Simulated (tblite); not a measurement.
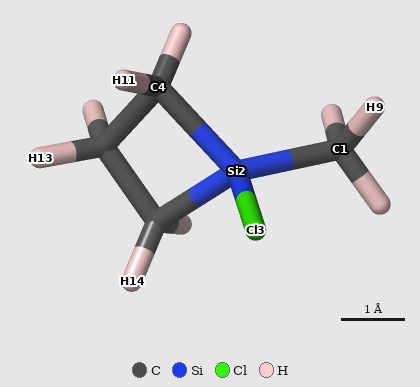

The input geometry (stick view, seen at a tilt; atoms are numbered from 1 in the order of the input). Bond lengths as drawn: Cl–Si 2.14 Å, C–C 1.49 to 1.55 Å, C–H 1.04 to 1.14 Å and C–Si 1.84 to 1.88 Å.

**Run report: C₄H₉ClSi, geometry relaxation**

- system: C₄H₉ClSi
- method: GFN2-xTB geometry optimisation, gas phase (tblite 0.8.0)

### Input file
```
{"job": {"xc": "GFN2-xTB", "basis": "xTB", "kind": "relax"}, "charge": 0, "multiplicity": 1}
C      2.113900     0.241100    -0.280100
Si     0.523200     0.141500     0.710600
Cl     0.948800     0.409600     2.793000
C     -0.929900     1.086800     0.083700
C     -1.633500    -0.284400    -0.082600
C     -0.602600    -1.290200     0.313600
H      1.898500     0.174100    -1.367900
H      2.879400    -0.458600     0.056900
H      2.537200     1.245100    -0.094600
H     -0.701800     1.601100    -0.793900
H     -1.506400     1.610300     0.878000
H     -1.881000    -0.351000    -1.197900
H     -2.615300    -0.331200     0.489400
H     -0.850100    -1.955500     1.139000
H     -0.198000    -1.806800    -0.553200
```

The first line tells a small driver script what to run in tblite; the rest is the geometry in Å.

Machine: 1 CPU thread, shared host.

Run as:
```bash
OMP_NUM_THREADS=1 python <driver script> task.json out
```

### Log
```
step      E/eV     max force
  0    -528.40414    3.628
  1    -528.78145    1.536
  2    -528.88125    0.752
  3    -528.94152    0.520
  4    -528.97769    0.644
  5    -529.00483    0.350
  6    -529.01379    0.199
  7    -529.02102    0.184
  8    -529.02570    0.162
  9    -529.02841    0.167
 10    -529.03014    0.118
 11    -529.03151    0.099
 12    -529.03266    0.131
 13    -529.03357    0.100
 14    -529.03418    0.057
 15    -529.03468    0.060
 16    -529.03525    0.070
 17    -529.03597    0.079
 18    -529.03679    0.083
 19    -529.03760    0.066
 20    -529.03841    0.069
 21    -529.03928    0.095
 22    -529.04020    0.096
 23    -529.04093    0.068
 24    -529.04137    0.040
 25    -529.04164    0.048
 26    -529.04189    0.045
 27    -529.04213    0.038
 28    -529.04228    0.025
 29    -529.04236    0.024
 30    -529.04243    0.023
 31    -529.04252    0.028
 32    -529.04263    0.029
 33    -529.04272    0.023
 34    -529.04280    0.027
 35    -529.04287    0.029
 36    -529.04295    0.027
 37    -529.04300    0.018
 38    -529.04304    0.015
 39    -529.04306    0.016
 40    -529.04309    0.014
 41    -529.04311    0.014
 42    -529.04314    0.010
 43    -529.04315    0.011
 44    -529.04316    0.011
 45    -529.04317    0.011
 46    -529.04318    0.007
 47    -529.04319    0.009
 48    -529.04320    0.014
 49    -529.04322    0.017
 50    -529.04324    0.018
 51    -529.04328    0.023
 52    -529.04333    0.021
 53    -529.04338    0.027
 54    -529.04345    0.035
 55    -529.04356    0.039
 56    -529.04378    0.071
 57    -529.04417    0.108
 58    -529.04452    0.095
 59    -529.04494    0.044
 60    -529.04508    0.035
 61    -529.04521    0.043
 62    -529.04536    0.040
 63    -529.04556    0.027
 64    -529.04563    0.028
 65    -529.04572    0.026
 66    -529.04580    0.028
 67    -529.04589    0.021
 68    -529.04593    0.015
 69    -529.04595    0.012
 70    -529.04598    0.013
 71    -529.04603    0.019
 72    -529.04613    0.025
 73    -529.04625    0.026
 74    -529.04640    0.031
 75    -529.04652    0.038
 76    -529.04661    0.038
 77    -529.04678    0.031
 78    -529.04693    0.030
 79    -529.04704    0.022
 80    -529.04709    0.020
 81    -529.04712    0.017
 82    -529.04715    0.011
 83    -529.04716    0.008
 84    -529.04717    0.006
 85    -529.04718    0.005
 86    -529.04718    0.005
 87    -529.04718    0.004
```

### Trajectory as extended XYZ (Å, eV, eV/Å), 7 of the 12 frames kept, from step=0 to step=87
```
15
Properties=species:S:1:pos:R:3:forces:R:3 step=0 energy=-528.40414
C     2.1139    0.2411   -0.2801    0.4700   0.8920  -0.4020
Si    0.5232    0.1415    0.7106    2.1880   0.0410   2.3520
Cl    0.9488    0.4096    2.7930   -0.1640  -0.1170  -0.9910
C    -0.9299    1.0868    0.0837   -1.3790  -0.7140   2.3790
C    -1.6335   -0.2844   -0.0826   -2.7620   0.7610  -2.2260
C    -0.6026   -1.2902    0.3136    0.7180  -0.6340   0.3310
H     1.8985    0.1741   -1.3679    0.4190  -0.1860   0.7950
H     2.8794   -0.4586    0.0569   -0.2900  -0.0350  -0.3690
H     2.5372    1.2451   -0.0946   -0.0860  -0.4210  -0.2470
H    -0.7018    1.6011   -0.7939   -0.4110   1.0470  -1.0860
H    -1.5064    1.6103    0.8780    0.6460   0.4160  -0.9810
H    -1.8810   -0.3510   -1.1979   -0.0820  -0.3470   1.3390
H    -2.6153   -0.3312    0.4894    1.2130  -0.0540  -0.6800
H    -0.8501   -1.9555    1.1390   -0.1570  -0.1170  -0.4330
H    -0.1980   -1.8068   -0.5532   -0.3220  -0.5330   0.2200
15
Properties=species:S:1:pos:R:3:forces:R:3 step=15 energy=-529.03468
C     2.1626    0.2963   -0.2512    0.0330   0.0090  -0.0180
Si    0.5854    0.1456    0.7924    0.0270   0.0070   0.0200
Cl    0.9865    0.3919    2.7670    0.0230  -0.0170  -0.0060
C    -0.9562    1.0634    0.1325   -0.0330  -0.0040  -0.0230
C    -1.6764   -0.2764   -0.1385   -0.0050  -0.0070  -0.0040
C    -0.5905   -1.2823    0.3029   -0.0170  -0.0080  -0.0090
H     1.9238    0.1637   -1.3013    0.0530  -0.0080  -0.0240
H     2.8983   -0.4522    0.0249   -0.0110  -0.0240   0.0080
H     2.6309    1.2683   -0.1372   -0.0150   0.0330   0.0280
H    -0.8007    1.6465   -0.7717   -0.0160   0.0090  -0.0110
H    -1.4905    1.6977    0.8337   -0.0180   0.0090   0.0320
H    -1.9426   -0.3936   -1.1869   -0.0170  -0.0030   0.0000
H    -2.5807   -0.3796    0.4578   -0.0100   0.0240  -0.0220
H    -0.9296   -1.9542    1.0857    0.0080   0.0080   0.0590
H    -0.2381   -1.9032   -0.5162   -0.0020  -0.0260  -0.0300
15
Properties=species:S:1:pos:R:3:forces:R:3 step=31 energy=-529.04252
C     2.1924    0.3065   -0.2548    0.0090   0.0010  -0.0060
Si    0.5869    0.1462    0.7457    0.0130  -0.0010  -0.0020
Cl    1.0320    0.3533    2.7177   -0.0090   0.0110   0.0180
C    -0.9763    1.0633    0.1262   -0.0160  -0.0190  -0.0110
C    -1.6941   -0.2795   -0.1434   -0.0030   0.0050  -0.0020
C    -0.6073   -1.2829    0.3050   -0.0250   0.0080  -0.0110
H     2.0140    0.1808   -1.3175    0.0030   0.0050   0.0030
H     2.9125   -0.4447    0.0557    0.0020   0.0060  -0.0090
H     2.6486    1.2802   -0.1033   -0.0020  -0.0040  -0.0040
H    -0.8536    1.6643   -0.7719   -0.0020  -0.0090   0.0070
H    -1.4974    1.6805    0.8544    0.0130  -0.0130   0.0090
H    -1.9514   -0.4009   -1.1943    0.0070   0.0070   0.0170
H    -2.6064   -0.3792    0.4421    0.0130   0.0070  -0.0150
H    -0.9302   -1.9132    1.1300   -0.0010   0.0030   0.0000
H    -0.2872   -1.9427   -0.4976   -0.0030  -0.0090   0.0060
15
Properties=species:S:1:pos:R:3:forces:R:3 step=47 energy=-529.04319
C     2.1985    0.3082   -0.2584   -0.0040  -0.0010  -0.0010
Si    0.5907    0.1393    0.7386    0.0050   0.0010  -0.0010
Cl    1.0195    0.3618    2.7138    0.0040  -0.0020   0.0030
C    -0.9739    1.0592    0.1275    0.0010   0.0020   0.0030
C    -1.6944   -0.2799   -0.1463    0.0040   0.0020  -0.0020
C    -0.6131   -1.2863    0.3064    0.0020  -0.0010   0.0030
H     2.0225    0.1876   -1.3221   -0.0010   0.0030   0.0030
H     2.9231   -0.4404    0.0480   -0.0050   0.0050   0.0000
H     2.6487    1.2839   -0.1012   -0.0020  -0.0080  -0.0030
H    -0.8589    1.6695   -0.7647   -0.0030  -0.0030  -0.0020
H    -1.4872    1.6678    0.8681   -0.0010   0.0020   0.0040
H    -1.9445   -0.3986   -1.1987    0.0020   0.0000  -0.0020
H    -2.6108   -0.3767    0.4324    0.0020   0.0000  -0.0080
H    -0.9374   -1.9050    1.1395   -0.0030   0.0000   0.0050
H    -0.3005   -1.9584   -0.4889    0.0000   0.0000  -0.0010
15
Properties=species:S:1:pos:R:3:forces:R:3 step=55 energy=-529.04356
C     2.1910    0.3089   -0.2652    0.0080   0.0070   0.0030
Si    0.5912    0.1368    0.7443    0.0260   0.0040  -0.0270
Cl    1.0311    0.3584    2.7168    0.0050  -0.0020   0.0030
C    -0.9718    1.0593    0.1342    0.0040  -0.0030   0.0060
C    -1.6843   -0.2796   -0.1575   -0.0250  -0.0010  -0.0010
C    -0.6145   -1.2876    0.3149    0.0040   0.0010   0.0090
H     2.0097    0.1946   -1.3292   -0.0040  -0.0080   0.0250
H     2.9185   -0.4395    0.0353   -0.0090   0.0030  -0.0130
H     2.6413    1.2843   -0.1061    0.0000  -0.0040  -0.0030
H    -0.8572    1.6806   -0.7505    0.0020   0.0030   0.0030
H    -1.4908    1.6555    0.8810   -0.0010   0.0000  -0.0040
H    -1.9123   -0.3966   -1.2147    0.0070   0.0050  -0.0160
H    -2.6116   -0.3798    0.4013   -0.0390   0.0050   0.0010
H    -0.9520   -1.8870    1.1570    0.0060  -0.0140   0.0020
H    -0.3059   -1.9762   -0.4676    0.0170   0.0030   0.0110
15
Properties=species:S:1:pos:R:3:forces:R:3 step=71 energy=-529.04603
C     2.1568    0.3124   -0.2975   -0.0020   0.0010   0.0040
Si    0.5974    0.1289    0.7710   -0.0170   0.0090  -0.0020
Cl    1.1036    0.3393    2.7293    0.0000   0.0070  -0.0070
C    -0.9692    1.0551    0.1727    0.0050   0.0060   0.0060
C    -1.6423   -0.2796   -0.2135   -0.0040   0.0020  -0.0020
C    -0.6289   -1.2869    0.3711    0.0050  -0.0040  -0.0040
H     1.9262    0.2184   -1.3533    0.0010  -0.0080  -0.0030
H     2.8965   -0.4413   -0.0465   -0.0010  -0.0100   0.0040
H     2.6139    1.2849   -0.1408    0.0070   0.0020  -0.0020
H    -0.8562    1.7391   -0.6645   -0.0050   0.0050   0.0020
H    -1.5186    1.5840    0.9482    0.0020  -0.0060   0.0060
H    -1.7190   -0.3838   -1.2940    0.0000   0.0070  -0.0070
H    -2.6392   -0.3880    0.2087   -0.0060  -0.0050   0.0020
H    -1.0226   -1.8037    1.2436    0.0060  -0.0030  -0.0020
H    -0.3161   -2.0469   -0.3402    0.0060  -0.0030   0.0040
15
Properties=species:S:1:pos:R:3:forces:R:3 step=87 energy=-529.04718
C     2.1494    0.2985   -0.3068   -0.0010   0.0000   0.0000
Si    0.5956    0.1442    0.7745    0.0020  -0.0020   0.0020
Cl    1.1201    0.3779    2.7251   -0.0010   0.0000  -0.0020
C    -0.9833    1.0589    0.1932    0.0010  -0.0010   0.0010
C    -1.6281   -0.2779   -0.2322    0.0010   0.0000   0.0010
C    -0.6231   -1.2788    0.3773    0.0020   0.0020   0.0010
H     1.9105    0.1957   -1.3601    0.0000  -0.0010   0.0000
H     2.8762   -0.4669   -0.0518    0.0000   0.0020   0.0000
H     2.6259    1.2638   -0.1640    0.0010  -0.0010   0.0000
H    -0.8914    1.7758   -0.6184    0.0000   0.0010  -0.0020
H    -1.5409    1.5442    0.9911   -0.0030   0.0020   0.0000
H    -1.6583   -0.3683   -1.3164    0.0000   0.0020  -0.0020
H    -2.6402   -0.4038    0.1471   -0.0010  -0.0010   0.0000
H    -1.0290   -1.7812    1.2526    0.0010  -0.0020   0.0010
H    -0.3011   -2.0502   -0.3173   -0.0010  -0.0010  -0.0010
```

### Results in brief

- outcome: converged
- total energy: −529.0472 eV
- wall time: 0.52 s
- peak memory: 0.17 GiB

Hardware used: one thread of Intel Xeon Platinum 8581C. The machine was shared with other jobs.
